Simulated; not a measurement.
# P3W: one candidate structure

Where does P3W go from the start given, BiF3 (D0_3) type (Fm-3m, No. 225)?

Program: an electronic-structure code. Level of theory: DFT PBE, scalar-relativistic, plane waves, PAW. These are calculated values, not measurements.

### 1 The starting structure

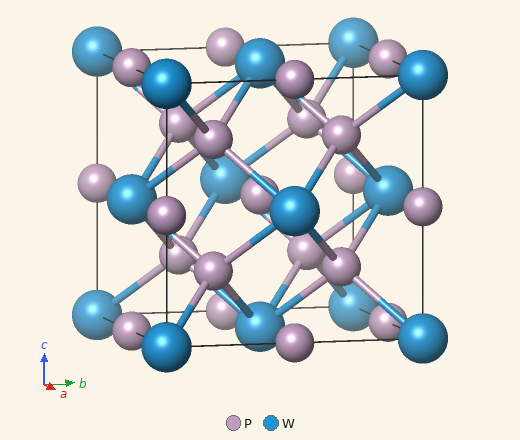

Start, viewed slightly off an axis; phosphorus pink, tungsten blue. Atoms on the faces are drawn again on the opposite ones. The cell drawn here is the conventional one.

As a file:

```
P W
1.0
     0.00000    3.38180    3.38180
     3.38180    0.00000    3.38180
     3.38180    3.38180    0.00000
P W
3 1
Direct
  0.50000 0.50000 0.50000
  0.25000 0.25000 0.25000
  0.75000 0.75000 0.75000
  0.00000 0.00000 0.00000
```

This is candidate A: BiF3 (D0_3) type (Fm-3m, No. 225).

### 2 Probe: one point at the start (candidate A)

Contents of input.yaml:

```yaml
crystal:
  lattice:
    - [0.0, 3.3817991398, 3.3817991398]
    - [3.3817991398, 0.0, 3.3817991398]
    - [3.3817991398, 3.3817991398, 0.0]
  atoms:
    - { symbol: P, position: [0.5, 0.5, 0.5] }
    - { symbol: P, position: [0.25, 0.25, 0.25] }
    - { symbol: P, position: [0.75, 0.75, 0.75] }
    - { symbol: W, position: [0.0, 0.0, 0.0] }
basis:
  ecutwfc: 420
kpoints:
  mp_grid: { grid: [6, 6, 6] }
hamiltonian:
  xc: pbe
scf:
  occupations: { method: gaussian, width: 0.1 }
  lower_state_search: "off"
output:
  forces: true
  stress: true
  eigenvalues: true
```

Run with:

```bash
> dft run input.yaml --threads 1 --pin off --max-ram 2560MiB --backend cpu --events-out ev --progress --plain --runs-dir out
```

Output, cut to the lines that bear on the results:

```text
[...]
SCF converged after 6 iterations
Free energy (F): -12647.631953 eV
[...]
E sigma→0 (E₀):  -12647.625507 eV
Entropy (-TS):   -0.012892 eV (-3.223 meV/atom)
Fermi energy:    9.680272 eV
[...]
--- Forces (eV/Å), atoms counted from 1 ---
  atom   1  P      0.00000000    -0.00000000     0.00000000
  atom   2  P     -0.00000000     0.00000000     0.00000000
  atom   3  P      0.00000000     0.00000000    -0.00000000
  atom   4  W     -0.00000000     0.00000000    -0.00000000
[...]
--- Stress (GPa, compression-positive) ---
      -27.418822      -0.000000       0.000000
       -0.000000     -27.418822      -0.000000
       -0.000000      -0.000000     -27.418822
  P = ⅓ Tr σ = -27.4188 GPa (-274.188 kbar)
--- Band table (eV; the first three rows and the last of 16) ---
  k-point 0: bands = ["-64.7983", "-28.9124", "-28.9124", "-28.9124", "-3.2752", "1.7053", "2.7748", "5.7515", "5.7515", "5.7515", "7.2762", "7.2762", "7.2762", "8.9379", "8.9379", "10.5284", "10.5284", "10.5284", "12.7253"]
[...]
```

It took 0.86 s on 1 thread of Intel Xeon 6975P-C (Granite Rapids), shared host; peak memory 0.38 GiB.

Read-out: pressure -27.4 GPa, largest force 0.00 eV/Å, gap on this mesh none (metal). Stress or forces are large, so a loose relaxation on a coarse mesh comes first.

### 3 Coarse relaxation (candidate A)

Edit input.yaml of step 2 so:

```diff
@@ -13,3 +13,3 @@
 kpoints:
-  mp_grid: { grid: [6, 6, 6] }
+  mp_grid: { grid: [4, 4, 4] }
 hamiltonian:
@@ -23 +23,6 @@
   eigenvalues: true
+relax:
+  adjacent_minimum: "off"
+  f_tol: 0.04
+  max_steps: 70
+  cell: { stress_tol: 0.4 }
```

Run with:

```bash
> dft run input.yaml --threads 1 --pin off --max-ram 2560MiB --backend cpu --events-out ev --progress --plain --runs-dir out
```

Output:

```text
Warning: RAYON_NUM_THREADS=1 ignored (pool sized by the plan → 1); use --threads N
Engine: dft, x86_64-unknown-linux-gnu
Pseudopotentials: kind: paw
Pseudopotential: P, paw, valence charge 5, recommended cutoff 420 eV (normal), P.paw
Pseudopotential: W, paw, valence charge 14, recommended cutoff 420 eV (normal), W.paw
Functional definition: PBE
  parameter kappa = 0.804
  parameter beta = 0.06672455060314922
  exchange = pbe_x(kappa = kappa, mu = beta*pi^2/3)
  correlation = pbe_c(beta = beta)
Crystal: 4 atoms, lattice volume = 77.352 Å³
Basis set: ecut = 420 eV, 1459 PW (Γ), exchange–correlation on 64×64×64 points (8 copies of the dense FFT grid, shifted against one another)
Bands: 19, of which v1, the nominal top of the filled ones, is band 15 counted from 1 (14 counted from 0)
Symmetry: 48 space group operations
Space group: Fm-3m (ITA 225), of the structure as read, at distance tolerance 4.3e-5 Å
k-points: 8 of 64
Non-local potential: P, projectors of the file, l = 0: 2, l = 1: 2, l = 2: 2
Non-local potential: W, projectors of the file, l = 0: 3, l = 1: 2, l = 2: 2, l = 3: 1
PAW form: soft (Blöchl's): semilocal exchange-correlation on the pseudo side does not see the compensation charge
PAW one-centre angular grid: P, 110 points (default); XC on 64 Gauss nodes
PAW one-centre angular grid: W, 590 points (default); XC on 64 Gauss nodes
Initial density: superposition of atomic densities (neutral atoms: chi_scale 0, normalization atom), corrected by the library's trained network
Initial wavefunctions: pseudopotential atomic-orbital guess
Functional: x = pbe(κ = 0.804, μ = 0.2195149727645171), c = pbe(β = 0.06672455060314922)
SCF iter   1: F=—  HF=-12647.573225 eV  |F-HF|=—  |Δ(HF+E_count)|=         —  Δρ=2.99e-3  dr2=6.42e-3  ethr=1.77e-3  ⟨swp⟩=6.4  Hψ=819  notcnv=0
preconditioner: auto → Kerker (q_TF=auto, 2.317 Å⁻¹)  [metal: Δε(μ)=0.069 eV  Ē_g=5.978 eV  σ=0.100 eV  W_gap=0.34  n_scr=14 (ndim 8)  ℏωp=19.3 eV  f_vac=0.000  D(μ)=5.92/eV (n_scr^D=64)]
SCF iter   2: F=—  HF=-12647.574077 eV  |F-HF|=—  |Δ(HF+E_count)|=   8.52e-4  Δρ=1.81e-3  dr2=2.59e-3  ethr=2.21e-5  ⟨swp⟩=2.0  Hψ=260  notcnv=0
SCF iter   3: F=—  HF=-12647.574671 eV  |F-HF|=—  |Δ(HF+E_count)|=   5.94e-4  Δρ=2.10e-4  dr2=3.48e-5  ethr=8.94e-6  ⟨swp⟩=2.8  Hψ=248  notcnv=0
SCF iter   4: F=—  HF=-12647.574681 eV  |F-HF|=—  |Δ(HF+E_count)|=   9.74e-6  Δρ=6.43e-5  dr2=2.68e-6  ethr=1.20e-7  ⟨swp⟩=2.1  Hψ=189  notcnv=0
iter 5 did not close the SCF: its close was put off for the readings that it lacked (scf_convergence_deferred on its scf_iter line)
SCF iter   5: F=-12647.574681 eV  HF=-12647.574681 eV  |F-HF|=1.36e-8  |Δ(HF+E_count)|=   3.82e-7  Δρ=9.42e-6  dr2=4.53e-8  ethr=9.24e-9  ⟨swp⟩=2.8  Hψ=251  notcnv=0
SCF iter   6: F=-12647.574681 eV  HF=-12647.574681 eV  |F-HF|=3.33e-10  |Δ(HF+E_count)|=   1.60e-8  Δρ=1.17e-6  dr2=1.18e-9  ethr=1.56e-10  ⟨swp⟩=5.1  Hψ=746  notcnv=0
SCF 1 converged in 6 iterations: F = -12647.574681 eV  dr2 = 1.18e-9
relax step   1: F+E_penalty+E_count = -12647.57468107 eV  Δ(F+E_penalty+E_count) = +0.000e0 eV  max|allowed force component| = 9.252e-18 eV/Å  Δτ_max = 0.0000 Å  P = -27.833 GPa  Ω = 77.352 Å³  (6 SCF iters, dr2 threshold 1.00e-7 eV, accepted)
Crystal: 4 atoms, lattice volume = 66.582 Å³
Basis set: ecut = 420 eV, 1291 PW (Γ), exchange–correlation on 64×64×64 points (8 copies of the dense FFT grid, shifted against one another)
Initial density: handed on by an earlier stage of this run
Initial wavefunctions: those handed on with the density
iter 1 solved again at ethr=9.67e-5 eV; its pass at ethr=3.10e-3 eV (dr2=2.80e-2 eV) is discarded
SCF iter   1: F=—  HF=-12649.316033 eV  |F-HF|=—  |Δ(HF+E_count)|=         —  Δρ=5.90e-3  dr2=2.80e-2  ethr=9.67e-5  ⟨swp⟩=1.8  Hψ=951  notcnv=0
preconditioner: auto → none  [insulator: Δε(μ)=0.119 eV  Ē_g=6.741 eV  σ=0.100 eV  W_gap=0.53  n_scr=14 (ndim 8)  ℏωp=20.9 eV  f_vac=0.000  D(μ)=3.47/eV (n_scr^D=26)  ε∞_Penn≈10.6]
SCF iter   2: F=—  HF=-12649.311292 eV  |F-HF|=—  |Δ(HF+E_count)|=   4.74e-3  Δρ=2.47e-3  dr2=3.09e-3  ethr=9.65e-5  ⟨swp⟩=1.0  Hψ=152  notcnv=0
SCF iter   3: F=—  HF=-12649.310977 eV  |F-HF|=—  |Δ(HF+E_count)|=   3.15e-4  Δρ=4.36e-4  dr2=8.93e-5  ethr=1.06e-5  ⟨swp⟩=2.1  Hψ=213  notcnv=0
SCF iter   4: F=—  HF=-12649.310972 eV  |F-HF|=—  |Δ(HF+E_count)|=   5.01e-6  Δρ=3.06e-5  dr2=5.70e-7  ethr=3.08e-7  ⟨swp⟩=2.1  Hψ=202  notcnv=0
iter 5 did not close the SCF: its close was put off for the readings that it lacked (scf_convergence_deferred on its scf_iter line)
SCF iter   5: F=-12649.310972 eV  HF=-12649.310972 eV  |F-HF|=3.34e-8  |Δ(HF+E_count)|=   7.57e-8  Δρ=7.99e-6  dr2=5.14e-8  ethr=1.96e-9  ⟨swp⟩=2.2  Hψ=249  notcnv=0
SCF iter   6: F=-12649.310972 eV  HF=-12649.310972 eV  |F-HF|=4.00e-10  |Δ(HF+E_count)|=  3.07e-10  Δρ=1.33e-6  dr2=1.06e-9  ethr=1.77e-10  ⟨swp⟩=3.0  Hψ=610  notcnv=0
SCF 2 converged in 6 iterations: F = -12649.310972 eV  dr2 = 1.06e-9
relax step   2: F+E_penalty+E_count = -12649.31097178 eV  Δ(F+E_penalty+E_count) = -1.736e0 eV  max|allowed force component| = 3.585e-16 eV/Å  Δτ_max = 0.0000 Å  P = -22.424 GPa  Ω = 66.582 Å³  energy of the carried Pulay correction = +1.694e-3 eV  (6 SCF iters, dr2 threshold 4.00e-7 eV, accepted)
Crystal: 4 atoms, lattice volume = 56.861 Å³
Basis set: ecut = 420 eV, 1139 PW (Γ), exchange–correlation on 64×64×64 points (8 copies of the dense FFT grid, shifted against one another)
iter 1 solved again at ethr=2.55e-4 eV; its pass at ethr=3.10e-3 eV (dr2=7.41e-2 eV) is discarded
SCF iter   1: F=—  HF=-12650.270695 eV  |F-HF|=—  |Δ(HF+E_count)|=         —  Δρ=8.22e-3  dr2=7.38e-2  ethr=2.55e-4  ⟨swp⟩=1.0  Hψ=966  notcnv=0
preconditioner: auto → none  [insulator: Δε(μ)=0.233 eV  Ē_g=7.699 eV  σ=0.100 eV  W_gap=0.75  n_scr=14 (ndim 8)  ℏωp=22.6 eV  f_vac=0.000  D(μ)=1.28/eV (n_scr^D=8)  ε∞_Penn≈9.6]
SCF iter   2: F=—  HF=-12650.257513 eV  |F-HF|=—  |Δ(HF+E_count)|=   1.32e-2  Δρ=2.89e-3  dr2=6.01e-3  ethr=2.55e-4  ⟨swp⟩=1.4  Hψ=173  notcnv=0
SCF iter   3: F=—  HF=-12650.256462 eV  |F-HF|=—  |Δ(HF+E_count)|=   1.05e-3  Δρ=5.29e-4  dr2=6.86e-5  ethr=2.07e-5  ⟨swp⟩=2.0  Hψ=179  notcnv=0
SCF iter   4: F=—  HF=-12650.256478 eV  |F-HF|=—  |Δ(HF+E_count)|=   1.65e-5  Δρ=5.22e-5  dr2=2.50e-6  ethr=2.37e-7  ⟨swp⟩=2.1  Hψ=208  notcnv=0
iter 5 did not close the SCF: its close was put off for the readings that it lacked (scf_convergence_deferred on its scf_iter line)
SCF iter   5: F=-12650.256478 eV  HF=-12650.256478 eV  |F-HF|=2.32e-8  |Δ(HF+E_count)|=   4.74e-7  Δρ=1.39e-5  dr2=6.38e-8  ethr=8.61e-9  ⟨swp⟩=2.2  Hψ=231  notcnv=0
SCF iter   6: F=-12650.256478 eV  HF=-12650.256478 eV  |F-HF|=1.73e-9  |Δ(HF+E_count)|=   1.10e-9  Δρ=1.49e-6  dr2=2.23e-9  ethr=2.20e-10  ⟨swp⟩=2.4  Hψ=529  notcnv=0
SCF 3 converged in 6 iterations: F = -12650.256478 eV  dr2 = 2.23e-9
relax step   3: F+E_penalty+E_count = -12650.25647789 eV  Δ(F+E_penalty+E_count) = -9.455e-1 eV  max|allowed force component| = 3.030e-16 eV/Å  Δτ_max = 0.0000 Å  P = -5.980 GPa  Ω = 56.861 Å³  energy of the carried Pulay correction = +3.458e-3 eV  (6 SCF iters, dr2 threshold 4.00e-7 eV, accepted)
Crystal: 4 atoms, lattice volume = 54.475 Å³
Basis set: ecut = 420 eV, 1067 PW (Γ), exchange–correlation on 64×64×64 points (8 copies of the dense FFT grid, shifted against one another)
iter 1 solved again at ethr=1.70e-5 eV; its pass at ethr=3.10e-3 eV (dr2=4.93e-3 eV) is discarded
SCF iter   1: F=—  HF=-12650.295703 eV  |F-HF|=—  |Δ(HF+E_count)|=         —  Δρ=2.31e-3  dr2=5.62e-3  ethr=1.70e-5  ⟨swp⟩=1.0  Hψ=872  notcnv=0
preconditioner: auto → none  [insulator: Δε(μ)=0.240 eV  Ē_g=7.989 eV  σ=0.100 eV  W_gap=0.74  n_scr=14 (ndim 8)  ℏωp=23.1 eV  f_vac=0.000  D(μ)=1.20/eV (n_scr^D=8)  ε∞_Penn≈9.3]
SCF iter   2: F=—  HF=-12650.294650 eV  |F-HF|=—  |Δ(HF+E_count)|=   1.05e-3  Δρ=7.66e-4  dr2=3.54e-4  ethr=1.70e-5  ⟨swp⟩=2.1  Hψ=183  notcnv=0
SCF iter   3: F=—  HF=-12650.294583 eV  |F-HF|=—  |Δ(HF+E_count)|=   6.72e-5  Δρ=1.72e-4  dr2=6.17e-6  ethr=1.22e-6  ⟨swp⟩=2.2  Hψ=195  notcnv=0
SCF iter   4: F=—  HF=-12650.294584 eV  |F-HF|=—  |Δ(HF+E_count)|=   7.68e-7  Δρ=2.04e-5  dr2=4.21e-7  ethr=2.13e-8  ⟨swp⟩=2.5  Hψ=251  notcnv=0
iter 5 did not close the SCF: its close was put off for the readings that it lacked (scf_convergence_deferred on its scf_iter line)
SCF iter   5: F=-12650.294584 eV  HF=-12650.294584 eV  |F-HF|=6.02e-9  |Δ(HF+E_count)|=   7.99e-8  Δρ=3.40e-6  dr2=8.38e-9  ethr=1.45e-9  ⟨swp⟩=2.2  Hψ=225  notcnv=0
SCF iter   6: F=-12650.294584 eV  HF=-12650.294584 eV  |F-HF|=1.09e-11  |Δ(HF+E_count)|=   1.57e-9  Δρ=2.83e-7  dr2=3.29e-11  ethr=2.89e-11  ⟨swp⟩=2.0  Hψ=419  notcnv=0
SCF 4 converged in 6 iterations: F = -12650.294584 eV  dr2 = 3.29e-11
relax step   4: F+E_penalty+E_count = -12650.29458354 eV  Δ(F+E_penalty+E_count) = -3.811e-2 eV  max|allowed force component| = 2.776e-16 eV/Å  Δτ_max = 0.0000 Å  P = +1.218 GPa  Ω = 54.475 Å³  energy of the carried Pulay correction = +3.930e-3 eV  (6 SCF iters, dr2 threshold 4.00e-7 eV, accepted)
Crystal: 4 atoms, lattice volume = 54.841 Å³
iter 1 solved again at ethr=5.10e-7 eV; its pass at ethr=3.10e-3 eV (dr2=1.48e-4 eV) is discarded
SCF iter   1: F=—  HF=-12650.295914 eV  |F-HF|=—  |Δ(HF+E_count)|=         —  Δρ=3.59e-4  dr2=1.36e-4  ethr=5.10e-7  ⟨swp⟩=2.0  Hψ=847  notcnv=0
preconditioner: auto → none  [insulator: Δε(μ)=0.202 eV  Ē_g=7.948 eV  σ=0.100 eV  W_gap=0.72  n_scr=14 (ndim 8)  ℏωp=23.0 eV  f_vac=0.000  D(μ)=1.34/eV (n_scr^D=14)  ε∞_Penn≈9.4]
SCF iter   2: F=—  HF=-12650.295890 eV  |F-HF|=—  |Δ(HF+E_count)|=   2.39e-5  Δρ=1.16e-4  dr2=7.66e-6  ethr=4.69e-7  ⟨swp⟩=2.1  Hψ=183  notcnv=0
iter 3 did not close the SCF: its close was put off for the readings that it lacked (scf_convergence_deferred on its scf_iter line)
SCF iter   3: F=-12650.295889 eV  HF=-12650.295889 eV  |F-HF|=1.16e-8  |Δ(HF+E_count)|=   1.81e-6  Δρ=2.85e-5  dr2=1.83e-7  ethr=2.64e-8  ⟨swp⟩=2.0  Hψ=176  notcnv=0
iter 4 did not close the SCF: its close was put off for the readings that it lacked (scf_convergence_deferred on its scf_iter line)
SCF iter   4: F=-12650.295889 eV  HF=-12650.295889 eV  |F-HF|=2.11e-8  |Δ(HF+E_count)|=   7.92e-9  Δρ=4.33e-6  dr2=2.33e-8  ethr=6.32e-10  ⟨swp⟩=2.5  Hψ=245  notcnv=0
iter 5 did not close the SCF: its close was put off for the readings that it lacked (scf_convergence_deferred on its scf_iter line)
SCF iter   5: F=-12650.295889 eV  HF=-12650.295889 eV  |F-HF|=6.89e-10  |Δ(HF+E_count)|=   4.00e-9  Δρ=7.99e-7  dr2=8.09e-10  ethr=8.04e-11  ⟨swp⟩=2.0  Hψ=192  notcnv=0
SCF iter   6: F=-12650.295889 eV  HF=-12650.295889 eV  |F-HF|=5.46e-12  |Δ(HF+E_count)|=  2.04e-10  Δρ=9.90e-8  dr2=2.35e-12  ethr=2.79e-12  ⟨swp⟩=1.0  Hψ=374  notcnv=0
SCF 5 converged in 6 iterations: F = -12650.295889 eV  dr2 = 2.35e-12
relax step   5: F+E_penalty+E_count = -12650.29588865 eV  Δ(F+E_penalty+E_count) = -1.305e-3 eV  max|allowed force component| = 2.591e-16 eV/Å  Δτ_max = 0.0000 Å  P = -0.002 GPa  Ω = 54.841 Å³  energy of the carried Pulay correction = +3.857e-3 eV  (6 SCF iters, dr2 threshold 4.00e-7 eV, accepted)
Basis set: ecut = 420 eV, 1067 PW (Γ), exchange–correlation on 60×60×60 points (8 copies of the dense FFT grid, shifted against one another)
Initial wavefunctions: pseudopotential atomic-orbital guess (no wavefunctions were taken with the density)
iter 1 solved again at ethr=3.70e-8 eV; its pass at ethr=3.10e-3 eV (dr2=1.07e-5 eV) is discarded
SCF iter   1: F=—  HF=-12650.294014 eV  |F-HF|=—  |Δ(HF+E_count)|=         —  Δρ=2.98e-4  dr2=6.25e-6  ethr=3.70e-8  ⟨swp⟩=3.0  Hψ=1196  notcnv=0
preconditioner: auto → none  [insulator: Δε(μ)=0.205 eV  Ē_g=7.948 eV  σ=0.100 eV  W_gap=0.72  n_scr=14 (ndim 8)  ℏωp=23.0 eV  f_vac=0.000  D(μ)=1.32/eV (n_scr^D=14)  ε∞_Penn≈9.4]
SCF iter   2: F=—  HF=-12650.294013 eV  |F-HF|=—  |Δ(HF+E_count)|=   1.25e-6  Δρ=1.46e-4  dr2=1.40e-6  ethr=2.16e-8  ⟨swp⟩=1.0  Hψ=152  notcnv=0
SCF iter   3: F=—  HF=-12650.294015 eV  |F-HF|=—  |Δ(HF+E_count)|=   2.22e-6  Δρ=8.10e-6  dr2=2.41e-8  ethr=4.84e-9  ⟨swp⟩=2.5  Hψ=243  notcnv=0
iter 4 did not close the SCF: its close was put off for the readings that it lacked (scf_convergence_deferred on its scf_iter line)
SCF iter   4: F=-12650.294015 eV  HF=-12650.294015 eV  |F-HF|=1.89e-10  |Δ(HF+E_count)|=   2.71e-9  Δρ=1.59e-6  dr2=6.39e-10  ethr=8.31e-11  ⟨swp⟩=2.2  Hψ=212  notcnv=0
iter 5 did not close the SCF: its close was put off for the readings that it lacked (scf_convergence_deferred on its scf_iter line)
SCF iter   5: F=-12650.294015 eV  HF=-12650.294015 eV  |F-HF|=1.82e-12  |Δ(HF+E_count)|=  7.64e-11  Δρ=2.43e-7  dr2=1.10e-11  ethr=2.20e-12  ⟨swp⟩=2.5  Hψ=259  notcnv=0
SCF iter   6: F=-12650.294015 eV  HF=-12650.294015 eV  |F-HF|=7.28e-12  |Δ(HF+E_count)|=  5.46e-12  Δρ=2.28e-8  dr2=3.44e-13  ethr=1.00e-12  ⟨swp⟩=1.5  Hψ=345  notcnv=0
SCF 6 converged in 6 iterations: F = -12650.294015 eV  dr2 = 3.44e-13
relax step   6: F+E_penalty+E_count = -12650.29401508 eV  Δ(F+E_penalty+E_count) = +1.874e-3 eV  max|allowed force component| = 2.845e-16 eV/Å  Δτ_max = 0.0000 Å  P = -0.021 GPa  Ω = 54.841 Å³  stress off target by 2.06e-2 GPa  SCF on the basis re-selected at this cell (its energy is not comparable with the rows above)  (6 SCF iters)
basis re-selected at this cell: Δ(F+E_penalty+E_count) = +1.874e-3 eV, ΔP = -0.018 GPa vs the last step (what re-selecting the basis moved, of the pressure what is left beyond the Pulay correction that the steps carried, after the strain that the cell walked since its last selection, with what the two solves' SCF thresholds leave and, on support functions, any second-order correction that the steps lacked; it is no measure of the basis error at this ecutwfc). The dense FFT grid was sized anew with the basis: this SCF ran on 30×30×30 points, the steps before it on 32×32×32, so part of this shift can come from that change (see relax.cell in the input reference). This SCF's stress stands 2.06e-2 GPa from its target on what of the cell is left free (relax.cell.stress_tol is 4.00e-1 GPa) and its largest allowed force component is 2.84e-16 eV/Å (relax.f_tol is 4.00e-2 eV/Å): within both
SCF converged after 6 iterations
Free energy (F): -12650.294015 eV
Harris-Foulkes:  -12650.294015 eV  (|F-HF|=7.28e-12)
Internal energy: -12650.287404 eV  (E = F + TS)
E sigma→0 (E₀):  -12650.290710 eV
Entropy (-TS):   -0.006611 eV (-1.653 meV/atom)
Fermi energy:    15.625152 eV
--- Per-component energies (eV) ---
  E_band       = -47.584864
  E_kinetic    = 666.276032
  E_local      = -954.645446  (includes V_loc(G=0)·N_el)
  E_nonlocal   = 99.772646
  E_hartree    = 356.783306
  E_xc         = -454.185887
  E_vxc        = -425.235758  (∫ρ·V_xc dr)
  E_paw        = -10270.014039  (= ΣΔE_a)
  E_vpaw       = -147.318913  (= ΣTr[D̂ρ^β])
  E_aug_tail   = -0.000051  (compensation charges beyond the density's cutoff)
  E_ewald      = -2094.273965
  E_smearing   = -0.006611  (= −TS)
  E_closure    = 0.000000  (closes the sum)
  Σ components = -12650.294015   (vs F -12650.294015, Δ=0.00e0)
--- Forces (eV/Å), atoms counted from 1 ---
  atom   1  P      0.00000000    -0.00000000     0.00000000
  atom   2  P      0.00000000     0.00000000     0.00000000
  atom   3  P      0.00000000    -0.00000000    -0.00000000
  atom   4  W     -0.00000000     0.00000000     0.00000000
  max |Σ_I F_I| component: 4.63e-17 eV/Å
--- Stress (GPa, compression-positive) ---
       -0.020563      -0.000000      -0.000000
        0.000000      -0.020563       0.000000
       -0.000000      -0.000000      -0.020563
  P = ⅓ Tr σ = -0.0206 GPa (-0.206 kbar)
--- Band table (eV; the first three rows and the last of 8) ---
  k-point 0: bands = ["-58.5423", "-22.7972", "-22.7972", "-22.7972", "-0.4566", "7.8242", "9.4825", "9.4825", "9.4825", "9.8704", "11.7558", "11.7558", "11.7558", "13.5306", "13.5306", "16.7331", "16.7331", "16.7331", "19.9569"]
  k-point 1: bands = ["-58.5422", "-22.8079", "-22.7988", "-22.7988", "0.3053", "5.4260", "8.0533", "9.3088", "9.3088", "11.4050", "11.4050", "11.9509", "13.9081", "15.0629", "15.0629", "15.6692", "16.1678", "16.1678", "20.4672"]
  k-point 2: bands = ["-58.5421", "-22.8186", "-22.8003", "-22.8003", "2.0497", "2.8457", "7.6087", "8.9504", "8.9504", "11.3647", "12.4015", "12.4015", "13.6313", "13.6313", "16.7078", "17.7136", "18.0670", "18.0670", "19.1001"]
  k-point 7: bands = ["-58.5421", "-22.8115", "-22.8115", "-22.8052", "3.3102", "3.8910", "3.8910", "7.1555", "10.9551", "10.9551", "13.4406", "13.5474", "13.7664", "15.8702", "16.5829", "16.5829", "16.8727", "18.2357", "19.9604"]
--- Relaxed structure (5 steps of the walk, 5 accepted, 1 SCFs on fresh bases) ---
  F+E_penalty+E_count = -12650.29401508 eV   max|allowed force component| = 2.845e-16 eV/Å   (the final SCF, on the basis selected at the relaxed cell)
  cell:  # Å, volume = 54.8408 Å³
    - [9.076131529654814e-34, 3.015489741349327, 3.015489741349327]
    - [3.015489741349327, 1.6317132687408446e-33, 3.015489741349327]
    - [3.015489741349327, 3.015489741349327, -1.4223253338699956e-33]
  atoms:
    - { symbol: P, position: [0.5, 0.5, 0.5] }
    - { symbol: P, position: [0.25, 0.25, 0.25] }
    - { symbol: P, position: [0.7499999999999999, 0.7499999999999999, 0.7499999999999999] }
    - { symbol: W, position: [-1.28999150396356e-35, 3.284350441648317e-35, -4.659897239477703e-35] }
```

Run time: 3.2 s. Hardware: 1 thread of Intel Xeon 6975P-C (Granite Rapids), shared host; peak memory 0.39 GiB.

Relaxation path:

| step | E - E(step 1) (eV/cell) | largest force component (eV/Å) | pressure (GPa) | volume (Å³) |
| --- | --- | --- | --- | --- |
| 1 | 0.0000 | 0.0000 | -27.83 | 77.35 |
| 2 | -1.7363 | 0.0000 | -22.42 | 66.58 |
| 3 | -2.6818 | 0.0000 | -5.98 | 56.86 |
| 4 | -2.7199 | 0.0000 | 1.22 | 54.48 |
| 5 | -2.7212 | 0.0000 | 0.00 | 54.84 |
| 6 | -2.7193 | 0.0000 | -0.02 | 54.84 |

Step 1 is the start. Step 6 repeats the geometry before it on a plane-wave basis chosen anew for that cell, so its energy need not be comparable with the rows above.

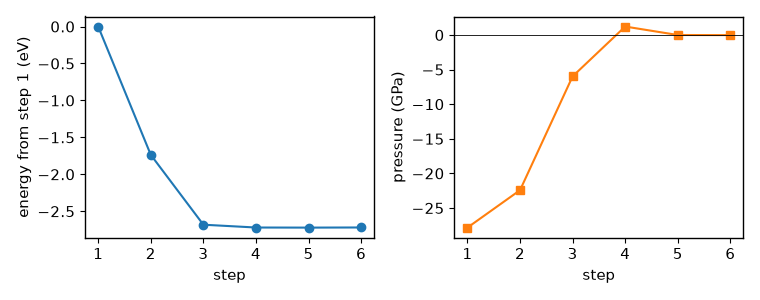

Energy and pressure along the relaxation.

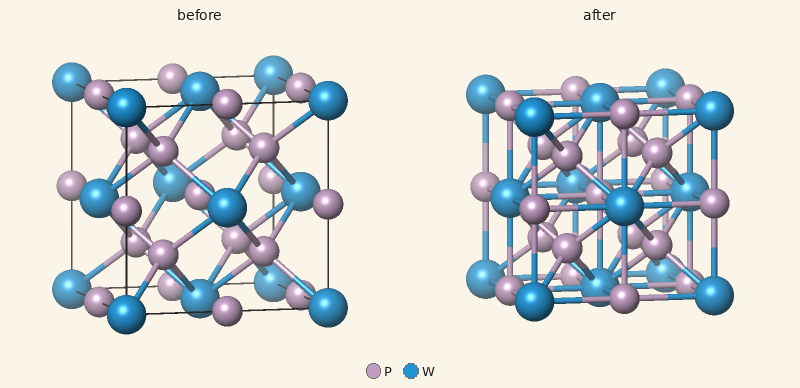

The structure before (left) and after (right) the relaxation, drawn at the same scale.

Lengths and angles in the start's conventional setting:

|  | before | after | change |
| --- | --- | --- | --- |
| a (Å) | 6.764 | 6.031 | -10.8 % |
| b (Å) | 6.764 | 6.031 | -10.8 % |
| c (Å) | 6.764 | 6.031 | -10.8 % |
| volume (Å³/atom) | 19.34 | 13.71 | -29.1 % |
| shortest distance (Å) | 2.929 | 2.611 | -10.8 % |
| space group (0.01 Å) | Fm-3m | Fm-3m | same |

Forces and stress were held to the start's 48 operations: a distortion of lower symmetry was not tested.

(Continued in part 2 of 3.)
